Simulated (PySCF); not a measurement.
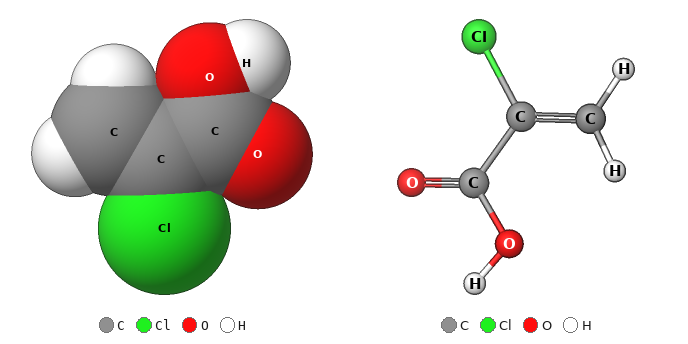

Both panels show the same species.

The geometry was computed by an optimisation with PBE0-D3(BJ)/def2-SVP. No frequency run is at hand to confirm it as a minimum.

> Count the atoms of each element.

C₃H₃ClO₂, 9 atoms: 3 carbon, 3 hydrogen, 1 chlorine and 2 oxygen.

> Name functional groups in it.

Among them: carboxylic acid, alkene, C–Cl bond.

> Which point group does it belong to?

Cs.

Run time: the PBE0-D3(BJ)/def2-SVP geometry optimisation behind this (9 atoms in its input) took 23 s of wall time on one thread (processor not recorded).
